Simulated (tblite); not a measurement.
C5H10S2Si: geometry relaxation (part 1 of 3)

The run: geometry relaxation of C5H10S2Si. Method and program: GFN2-xTB geometry optimisation, gas phase (tblite 0.8.0).

It belongs to a series of runs on one base structure; here: O replaced by S.

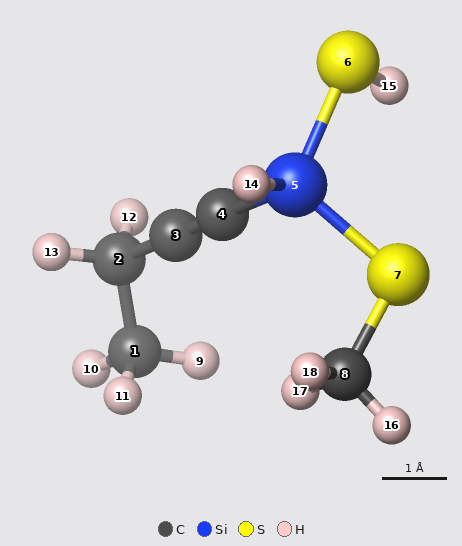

Figure 1. The input geometry (ball-and-stick view, seen at a tilt; atoms are numbered from 1 in the order of the input). Bond lengths as drawn: C–C 1.19 to 1.52 Å, C–H 1.08 to 1.11 Å, C–S 1.81 Å, C–Si 1.86 Å, H–S 1.33 Å, H–Si 1.48 Å and S–Si 2.14 to 2.15 Å.

The input
```
{"job": {"kind": "relax", "xc": "GFN2-xTB", "basis": "xTB"}, "charge": 0, "multiplicity": 1}
C     -2.736600    -1.154800    -0.134900
C     -2.585500     0.346200     0.080300
C     -1.152200     0.716600     0.129800
C     -0.001400     1.037800     0.142900
Si     1.804300     1.494500     0.185600
S      2.076700     3.241000    -1.022800
S      2.923500    -0.095400    -0.722300
C      2.599100    -1.491500     0.378500
H     -2.289300    -1.464800    -1.082100
H     -3.810800    -1.419500    -0.154100
H     -2.270800    -1.728900     0.665200
H     -3.093500     0.885300    -0.709600
H     -3.069000     0.625400     1.042000
H      2.306400     1.727800     1.552900
H      1.699700     2.679700    -2.169000
H      3.144500    -2.367300     0.029200
H      1.529200    -1.742600     0.381600
H      2.917100    -1.283000     1.395200
```

The first line tells a small driver script what to run in tblite; the rest is the geometry in Å.

Command:
```bash
OMP_NUM_THREADS=1 python <driver script> task.json out
```

Output
```
step      E/eV     max force
  0    -653.18611    2.374
  1    -653.14937    4.235
  2    -653.24538    0.369
  3    -653.25317    0.255
  4    -653.26435    0.354
  5    -653.26844    0.187
  6    -653.27157    0.123
  7    -653.27358    0.165
  8    -653.27496    0.125
  9    -653.27599    0.095
 10    -653.27702    0.072
 11    -653.27802    0.095
 12    -653.27899    0.076
 13    -653.27989    0.068
 14    -653.28084    0.074
 15    -653.28185    0.102
 16    -653.28276    0.088
 17    -653.28344    0.062
 18    -653.28397    0.047
 19    -653.28452    0.076
 20    -653.28517    0.087
 21    -653.28583    0.070
 22    -653.28640    0.060
 23    -653.28698    0.059
 24    -653.28766    0.089
 25    -653.28840    0.089
 26    -653.28903    0.055
 27    -653.28950    0.044
 28    -653.28989    0.047
 29    -653.29024    0.052
 30    -653.29051    0.036
 31    -653.29072    0.029
 32    -653.29094    0.042
 33    -653.29127    0.073
 34    -653.29169    0.087
 35    -653.29210    0.067
 36    -653.29243    0.042
 37    -653.29277    0.051
 38    -653.29322    0.079
 39    -653.29386    0.103
 40    -653.29462    0.074
 41    -653.29505    0.041
 42    -653.29532    0.049
 43    -653.29566    0.052
 44    -653.29600    0.056
 45    -653.29633    0.047
 46    -653.29666    0.052
 47    -653.29710    0.078
 48    -653.29759    0.081
 49    -653.29803    0.042
 50    -653.29828    0.040
 51    -653.29852    0.053
 52    -653.29888    0.085
 53    -653.29938    0.093
 54    -653.29985    0.063
 55    -653.30028    0.058
 56    -653.30068    0.086
 57    -653.30125    0.095
 58    -653.30187    0.085
 59    -653.30256    0.052
 60    -653.30279    0.051
 61    -653.30343    0.069
 62    -653.30401    0.082
 63    -653.30462    0.066
 64    -653.30475    0.118
 65    -653.30515    0.046
 66    -653.30533    0.038
 67    -653.30595    0.040
 68    -653.30615    0.037
 69    -653.30628    0.031
 70    -653.30635    0.027
 71    -653.30645    0.029
 72    -653.30657    0.036
 73    -653.30670    0.032
 74    -653.30677    0.023
 75    -653.30682    0.020
 76    -653.30687    0.019
 77    -653.30693    0.022
 78    -653.30698    0.020
 79    -653.30704    0.021
 80    -653.30709    0.019
 81    -653.30716    0.024
 82    -653.30725    0.026
 83    -653.30732    0.021
 84    -653.30736    0.015
 85    -653.30739    0.016
 86    -653.30743    0.021
 87    -653.30748    0.019
 88    -653.30753    0.021
 89    -653.30759    0.019
 90    -653.30766    0.021
 91    -653.30774    0.025
 92    -653.30785    0.024
 93    -653.30796    0.022
 94    -653.30805    0.032
 95    -653.30812    0.017
 96    -653.30818    0.039
 97    -653.30825    0.027
 98    -653.30832    0.015
 99    -653.30834    0.009
```

Trajectory as extended XYZ (Å, eV, eV/Å), 27 of the 100 frames kept, from step=0 to step=99
```
18
Properties=species:S:1:pos:R:3:forces:R:3 step=0 energy=-653.18611
C    -2.7366   -1.1548   -0.1349   -0.5390  -0.3860  -0.1350
C    -2.5855    0.3462    0.0803    0.8130   0.0350   0.7790
C    -1.1522    0.7166    0.1298   -2.3370  -0.3970  -0.1210
C    -0.0014    1.0378    0.1429    1.5940   0.3940   0.1590
Si    1.8043    1.4945    0.1856   -0.4100  -0.3120   0.4280
S     2.0767    3.2410   -1.0228   -0.0080   0.1160  -0.1070
S     2.9235   -0.0954   -0.7223    0.2100  -0.1840  -0.1810
C     2.5991   -1.4915    0.3785   -0.5060  -0.4690   0.2880
H    -2.2893   -1.4648   -1.0821   -0.0620   0.0780   0.1220
H    -3.8108   -1.4195   -0.1541    0.5150   0.1160  -0.0340
H    -2.2708   -1.7289    0.6652    0.0270   0.1090  -0.0140
H    -3.0935    0.8853   -0.7096    0.0560   0.2070  -0.2400
H    -3.0690    0.6254    1.0420    0.3590  -0.0520  -0.4120
H     2.3064    1.7278    1.5529   -0.1550   0.0450  -0.4190
H     1.6997    2.6797   -2.1690    0.0730   0.0330   0.1300
H     3.1445   -2.3673    0.0292    0.0540   0.2410  -0.1830
H     1.5292   -1.7426    0.3816    0.2890   0.2310  -0.0570
H     2.9171   -1.2830    1.3952    0.0270   0.1940  -0.0030
18
Properties=species:S:1:pos:R:3:forces:R:3 step=4 energy=-653.26435
C    -2.7417   -1.1621   -0.1346   -0.0510  -0.0120  -0.0320
C    -2.5718    0.3407    0.0887    0.0260   0.0110   0.0940
C    -1.1737    0.7249    0.1270   -0.3440  -0.0810  -0.0200
C    -0.0080    1.0317    0.1545    0.2700   0.0240   0.1030
Si    1.7841    1.4748    0.1947   -0.0090  -0.0830  -0.1830
S     2.0751    3.2425   -1.0200   -0.0450  -0.1110   0.1400
S     2.9316   -0.1107   -0.7258   -0.0370  -0.0230   0.0390
C     2.5884   -1.5061    0.3912   -0.0510   0.0540  -0.0320
H    -2.2932   -1.4608   -1.0778    0.0230  -0.0120  -0.0390
H    -3.8000   -1.4166   -0.1571    0.0320   0.0140  -0.0070
H    -2.2699   -1.7252    0.6646    0.0470  -0.0290   0.0590
H    -3.0769    0.8891   -0.7084    0.0470   0.0630  -0.0960
H    -3.0493    0.6261    1.0321    0.0940   0.0150   0.0170
H     2.2981    1.7335    1.5309   -0.0410   0.0570  -0.0730
H     1.7049    2.6806   -2.1619    0.0440   0.0020   0.0280
H     3.1490   -2.3550    0.0157    0.0230   0.0110  -0.0490
H     1.5270   -1.7314    0.3784   -0.0230   0.0430   0.0090
H     2.9176   -1.2696    1.3965   -0.0050   0.0580   0.0410
18
Properties=species:S:1:pos:R:3:forces:R:3 step=8 energy=-653.27496
C    -2.7404   -1.1642   -0.1348    0.0160   0.0260   0.0040
C    -2.5731    0.3405    0.0896   -0.0030   0.0180  -0.0280
C    -1.1808    0.7254    0.1257    0.1180  -0.0390   0.0170
C    -0.0106    1.0208    0.1728   -0.0400  -0.0680   0.0240
Si    1.7786    1.4562    0.1781    0.0050  -0.0260   0.0570
S     2.0674    3.2295   -1.0013   -0.0250   0.0410  -0.0080
S     2.9307   -0.1185   -0.7265    0.0270   0.0010  -0.0940
C     2.5838   -1.5035    0.3933    0.0050   0.0220  -0.0060
H    -2.2914   -1.4610   -1.0804    0.0090   0.0000   0.0240
H    -3.7978   -1.4158   -0.1590   -0.0010  -0.0200   0.0050
H    -2.2656   -1.7262    0.6682   -0.0120   0.0210  -0.0370
H    -3.0634    0.8957   -0.7158   -0.0230  -0.0120   0.0160
H    -3.0343    0.6301    1.0378   -0.0350   0.0090   0.0060
H     2.2882    1.7435    1.5095   -0.0170   0.0160  -0.0350
H     1.7146    2.6818   -2.1547    0.0420   0.0100   0.0080
H     3.1498   -2.3469    0.0077   -0.0490   0.0070   0.0530
H     1.5207   -1.7225    0.3797    0.0060   0.0020   0.0210
H     2.9148   -1.2586    1.3985   -0.0230  -0.0070  -0.0260
18
Properties=species:S:1:pos:R:3:forces:R:3 step=11 energy=-653.27802
C    -2.7400   -1.1616   -0.1355   -0.0190   0.0050  -0.0020
C    -2.5735    0.3439    0.0892    0.0250  -0.0360   0.0160
C    -1.1758    0.7155    0.1276   -0.0930  -0.0170   0.0070
C    -0.0066    1.0084    0.1830    0.0560  -0.0500   0.0030
Si    1.7807    1.4476    0.1753   -0.0120   0.0070  -0.0250
S     2.0599    3.2294   -0.9937   -0.0250   0.0460  -0.0010
S     2.9324   -0.1196   -0.7398   -0.0010  -0.0410  -0.0140
C     2.5819   -1.4969    0.3906   -0.0140  -0.0010  -0.0100
H    -2.2883   -1.4615   -1.0790   -0.0050   0.0220   0.0090
H    -3.7968   -1.4183   -0.1586    0.0090  -0.0010  -0.0060
H    -2.2649   -1.7241    0.6655    0.0040   0.0160   0.0070
H    -3.0641    0.8974   -0.7182    0.0170  -0.0080   0.0510
H    -3.0349    0.6329    1.0403    0.0020  -0.0020  -0.0720
H     2.2834    1.7497    1.5001    0.0380   0.0090   0.0650
H     1.7248    2.6837   -2.1519    0.0340   0.0040  -0.0190
H     3.1426   -2.3452    0.0139    0.0010  -0.0380   0.0040
H     1.5201   -1.7192    0.3836   -0.0310   0.0300  -0.0140
H     2.9105   -1.2557    1.3959    0.0130   0.0550   0.0030
18
Properties=species:S:1:pos:R:3:forces:R:3 step=15 energy=-653.28185
C    -2.7415   -1.1610   -0.1359    0.0180  -0.0350   0.0080
C    -2.5716    0.3404    0.0897   -0.0180   0.0200  -0.0070
C    -1.1742    0.7033    0.1326    0.0960   0.0330   0.0120
C     0.0008    0.9756    0.1964   -0.0220  -0.0200  -0.0310
Si    1.7834    1.4391    0.1695    0.0190   0.0220   0.0460
S     2.0417    3.2376   -0.9839   -0.0410  -0.0250  -0.0020
S     2.9324   -0.1292   -0.7588   -0.0390   0.0300   0.0420
C     2.5764   -1.4917    0.3873   -0.0040  -0.0220   0.0170
H    -2.2853   -1.4568   -1.0771   -0.0040  -0.0090  -0.0310
H    -3.7959   -1.4219   -0.1601   -0.0240  -0.0010  -0.0070
H    -2.2628   -1.7186    0.6652    0.0000  -0.0290   0.0280
H    -3.0601    0.8993   -0.7124    0.0140   0.0150  -0.0510
H    -3.0370    0.6367    1.0323   -0.0250  -0.0060   0.0690
H     2.2854    1.7579    1.4976    0.0170  -0.0470  -0.0420
H     1.7486    2.6886   -2.1523    0.0360   0.0170  -0.0150
H     3.1317   -2.3506    0.0235   -0.0210   0.0000   0.0100
H     1.5120   -1.7056    0.3845   -0.0020   0.0240  -0.0120
H     2.9074   -1.2369    1.3900    0.0010   0.0320  -0.0350
18
Properties=species:S:1:pos:R:3:forces:R:3 step=19 energy=-653.28452
C    -2.7407   -1.1637   -0.1351   -0.0070   0.0300  -0.0020
C    -2.5708    0.3409    0.0914    0.0180  -0.0120   0.0160
C    -1.1690    0.6981    0.1386   -0.0740  -0.0120   0.0090
C     0.0097    0.9518    0.1992    0.0060   0.0370  -0.0080
Si    1.7862    1.4367    0.1711   -0.0260  -0.0130  -0.0260
S     2.0203    3.2403   -0.9772   -0.0230   0.0040   0.0040
S     2.9260   -0.1306   -0.7649    0.0220   0.0070  -0.0220
C     2.5705   -1.4892    0.3864   -0.0140   0.0410  -0.0140
H    -2.2850   -1.4556   -1.0794   -0.0090  -0.0130   0.0290
H    -3.7969   -1.4242   -0.1622    0.0300   0.0120   0.0050
H    -2.2626   -1.7206    0.6687   -0.0220  -0.0100  -0.0300
H    -3.0526    0.9016   -0.7159    0.0340  -0.0210   0.0120
H    -3.0414    0.6366    1.0352    0.0260  -0.0190  -0.0270
H     2.2936    1.7539    1.4930    0.0410  -0.0260   0.0300
H     1.7734    2.6947   -2.1571    0.0290  -0.0050  -0.0150
H     3.1200   -2.3554    0.0318   -0.0150   0.0180  -0.0030
H     1.5045   -1.6917    0.3834   -0.0120  -0.0060   0.0180
H     2.9060   -1.2173    1.3815   -0.0060  -0.0140   0.0230
18
Properties=species:S:1:pos:R:3:forces:R:3 step=23 energy=-653.28698
C    -2.7400   -1.1625   -0.1343   -0.0090  -0.0570  -0.0050
C    -2.5675    0.3387    0.0951   -0.0080  -0.0270  -0.0140
C    -1.1689    0.6931    0.1482    0.0530  -0.0050   0.0050
C     0.0120    0.9382    0.1993   -0.0110   0.0410   0.0250
Si    1.7842    1.4316    0.1704    0.0380   0.0170  -0.0040
S     1.9907    3.2430   -0.9712   -0.0070   0.0170  -0.0120
S     2.9246   -0.1287   -0.7759    0.0000  -0.0130  -0.0060
C     2.5612   -1.4772    0.3842   -0.0010  -0.0050   0.0160
H    -2.2862   -1.4586   -1.0764    0.0240   0.0000  -0.0270
H    -3.7940   -1.4229   -0.1631   -0.0570   0.0140   0.0000
H    -2.2679   -1.7270    0.6659    0.0180  -0.0090   0.0260
H    -3.0361    0.8991   -0.7186   -0.0280   0.0080   0.0120
H    -3.0408    0.6320    1.0360   -0.0180   0.0160   0.0020
H     2.3126    1.7391    1.4904   -0.0020  -0.0290  -0.0300
H     1.8086    2.7000   -2.1651    0.0280  -0.0130   0.0180
H     3.1028   -2.3522    0.0389    0.0000   0.0290  -0.0220
H     1.4943   -1.6778    0.3874   -0.0010   0.0260   0.0090
H     2.9018   -1.2015    1.3773   -0.0180  -0.0110   0.0070
18
Properties=species:S:1:pos:R:3:forces:R:3 step=27 energy=-653.28950
C    -2.7425   -1.1716   -0.1349    0.0050   0.0380   0.0080
C    -2.5638    0.3301    0.0973    0.0200   0.0210   0.0070
C    -1.1638    0.6845    0.1584    0.0000  -0.0210  -0.0180
C     0.0151    0.9399    0.2063    0.0170   0.0160   0.0320
Si    1.7893    1.4309    0.1652   -0.0220   0.0150  -0.0090
S     1.9599    3.2505   -0.9690    0.0230   0.0160  -0.0100
S     2.9233   -0.1293   -0.7878   -0.0260   0.0040   0.0170
C     2.5511   -1.4642    0.3847    0.0000  -0.0100   0.0000
H    -2.2833   -1.4632   -1.0775   -0.0330  -0.0150   0.0200
H    -3.8017   -1.4182   -0.1642    0.0340  -0.0230  -0.0150
H    -2.2712   -1.7364    0.6673   -0.0280  -0.0060  -0.0130
H    -3.0260    0.8965   -0.7169   -0.0160  -0.0200   0.0060
H    -3.0429    0.6295    1.0344    0.0000  -0.0180  -0.0040
H     2.3334    1.7157    1.4831   -0.0020   0.0000  -0.0160
H     1.8521    2.7006   -2.1686    0.0240  -0.0130   0.0160
H     3.0860   -2.3420    0.0391    0.0050  -0.0180  -0.0090
H     1.4830   -1.6573    0.3941   -0.0090   0.0240  -0.0150
H     2.8933   -1.1897    1.3774    0.0090   0.0110   0.0000
18
Properties=species:S:1:pos:R:3:forces:R:3 step=30 energy=-653.29051
C    -2.7429   -1.1719   -0.1342   -0.0070  -0.0140  -0.0040
C    -2.5602    0.3288    0.0988   -0.0190  -0.0230   0.0020
C    -1.1593    0.6782    0.1604   -0.0330   0.0130  -0.0060
C     0.0175    0.9415    0.2149   -0.0180  -0.0030   0.0180
Si    1.7893    1.4329    0.1620    0.0020   0.0290  -0.0190
S     1.9499    3.2560   -0.9691    0.0290  -0.0060   0.0020
S     2.9187   -0.1292   -0.7912   -0.0050   0.0090  -0.0130
C     2.5466   -1.4604    0.3852   -0.0050   0.0110  -0.0110
H    -2.2860   -1.4671   -1.0761   -0.0040  -0.0040   0.0010
H    -3.8014   -1.4195   -0.1669    0.0080  -0.0010  -0.0030
H    -2.2761   -1.7412    0.6669   -0.0110   0.0000   0.0040
H    -3.0242    0.8932   -0.7156    0.0060  -0.0020  -0.0010
H    -3.0439    0.6265    1.0341    0.0260  -0.0050   0.0060
H     2.3415    1.7062    1.4766    0.0120   0.0220   0.0260
H     1.8752    2.6991   -2.1675    0.0230  -0.0080   0.0000
H     3.0790   -2.3398    0.0384   -0.0150  -0.0070   0.0110
H     1.4769   -1.6446    0.3949    0.0020  -0.0060  -0.0040
H     2.8907   -1.1825    1.3766    0.0110  -0.0040  -0.0090
18
Properties=species:S:1:pos:R:3:forces:R:3 step=34 energy=-653.29169
C    -2.7450   -1.1770   -0.1342   -0.0020  -0.0140   0.0000
C    -2.5604    0.3222    0.0998    0.0160   0.0160  -0.0090
C    -1.1606    0.6760    0.1608    0.0440   0.0070   0.0110
C     0.0146    0.9457    0.2292    0.0000   0.0100  -0.0200
Si    1.7875    1.4415    0.1589   -0.0180  -0.0420   0.0740
S     1.9506    3.2620   -0.9711    0.0230  -0.0020  -0.0130
S     2.9116   -0.1253   -0.7980   -0.0130   0.0120   0.0000
C     2.5411   -1.4535    0.3826    0.0000  -0.0010  -0.0040
H    -2.2894   -1.4738   -1.0755    0.0270  -0.0070  -0.0110
H    -3.8025   -1.4221   -0.1708   -0.0500  -0.0050   0.0030
H    -2.2847   -1.7476    0.6688    0.0130  -0.0110   0.0100
H    -3.0223    0.8884   -0.7142   -0.0160  -0.0010   0.0010
H    -3.0383    0.6210    1.0369   -0.0130  -0.0070   0.0140
H     2.3525    1.7027    1.4742   -0.0160   0.0240  -0.0260
H     1.9081    2.6942   -2.1659    0.0240   0.0050  -0.0080
H     3.0667   -2.3388    0.0397   -0.0090   0.0120  -0.0140
H     1.4707   -1.6326    0.3945   -0.0050  -0.0050   0.0110
H     2.8910   -1.1768    1.3726   -0.0040   0.0090  -0.0170
18
Properties=species:S:1:pos:R:3:forces:R:3 step=38 energy=-653.29322
C    -2.7497   -1.1866   -0.1346    0.0010   0.0190   0.0030
C    -2.5579    0.3143    0.1012   -0.0160  -0.0260   0.0180
C    -1.1585    0.6722    0.1640   -0.0500  -0.0310   0.0010
C     0.0127    0.9539    0.2439    0.0050   0.0030  -0.0250
Si    1.7834    1.4469    0.1663    0.0320   0.0360  -0.0620
S     1.9574    3.2656   -0.9741    0.0060  -0.0680  -0.0060
S     2.8969   -0.1168   -0.8076   -0.0120  -0.0170   0.0090
C     2.5313   -1.4430    0.3769   -0.0170  -0.0060   0.0000
H    -2.2885   -1.4851   -1.0745   -0.0120   0.0030   0.0350
H    -3.8115   -1.4259   -0.1756    0.0600   0.0180   0.0010
H    -2.2948   -1.7590    0.6720   -0.0120   0.0060  -0.0250
H    -3.0232    0.8812   -0.7112    0.0010  -0.0040   0.0210
H    -3.0327    0.6106    1.0422   -0.0120  -0.0110  -0.0280
H     2.3659    1.7061    1.4694    0.0040   0.0340   0.0560
H     1.9634    2.6884   -2.1668    0.0230   0.0180   0.0240
H     3.0468   -2.3347    0.0368    0.0130   0.0150  -0.0420
H     1.4601   -1.6166    0.3975   -0.0100   0.0000   0.0160
H     2.8905   -1.1651    1.3626   -0.0040   0.0120   0.0030
18
Properties=species:S:1:pos:R:3:forces:R:3 step=42 energy=-653.29532
C    -2.7535   -1.1950   -0.1339    0.0240  -0.0080   0.0070
C    -2.5572    0.3025    0.1046   -0.0020   0.0150   0.0110
C    -1.1585    0.6636    0.1681    0.0140   0.0070   0.0040
C     0.0082    0.9652    0.2522   -0.0010  -0.0130  -0.0240
Si    1.7824    1.4558    0.1718   -0.0120  -0.0040   0.0130
S     1.9730    3.2601   -0.9775    0.0030   0.0410  -0.0270
S     2.8766   -0.1102   -0.8164   -0.0010  -0.0080  -0.0100
C     2.5176   -1.4337    0.3706   -0.0030   0.0000   0.0050
H    -2.2874   -1.4978   -1.0681    0.0000   0.0050  -0.0270
H    -3.8148   -1.4275   -0.1808    0.0060  -0.0020  -0.0070
H    -2.3071   -1.7717    0.6724    0.0070  -0.0120   0.0300
H    -3.0268    0.8721   -0.7027    0.0150   0.0070  -0.0090
H    -3.0313    0.5961    1.0450   -0.0260   0.0030   0.0280
H     2.3770    1.7218    1.4726   -0.0360   0.0010  -0.0120
H     2.0306    2.6827   -2.1674    0.0200  -0.0060   0.0150
H     3.0275   -2.3258    0.0219   -0.0050   0.0140  -0.0080
H     1.4458   -1.6012    0.4054   -0.0040  -0.0120   0.0080
H     2.8893   -1.1508    1.3504    0.0010  -0.0260   0.0050
18
Properties=species:S:1:pos:R:3:forces:R:3 step=46 energy=-653.29666
C    -2.7507   -1.2026   -0.1315   -0.0230   0.0090  -0.0010
C    -2.5571    0.2960    0.1117    0.0130  -0.0160   0.0040
C    -1.1581    0.6584    0.1740   -0.0150   0.0210   0.0250
C     0.0066    0.9688    0.2520    0.0070   0.0000  -0.0110
Si    1.7797    1.4641    0.1726   -0.0090   0.0270  -0.0430
S     1.9808    3.2668   -0.9846   -0.0090  -0.0180   0.0010
S     2.8607   -0.1069   -0.8253   -0.0120   0.0270   0.0230
C     2.5054   -1.4260    0.3669    0.0020  -0.0060  -0.0060
H    -2.2868   -1.5048   -1.0685    0.0250   0.0180   0.0370
H    -3.8129   -1.4292   -0.1865   -0.0060  -0.0170   0.0070
H    -2.3146   -1.7837    0.6791    0.0120   0.0190  -0.0320
H    -3.0230    0.8668   -0.6980    0.0080  -0.0100   0.0200
H    -3.0367    0.5858    1.0526    0.0190  -0.0040  -0.0280
H     2.3757    1.7312    1.4723   -0.0320  -0.0090  -0.0100
H     2.0897    2.6764   -2.1646    0.0180   0.0040   0.0120
H     3.0107   -2.3163    0.0089   -0.0080  -0.0260   0.0060
H     1.4334   -1.5915    0.4137    0.0070  -0.0040  -0.0030
H     2.8885   -1.1471    1.3435    0.0040  -0.0170   0.0000
```

Run time: the GFN2-xTB geometry optimisation behind this (18 atoms in its input) took 3.2 s of wall time on one thread of Intel Xeon at 2.5 GHz, with a peak memory of 0.18 GiB. The host was shared with other jobs.
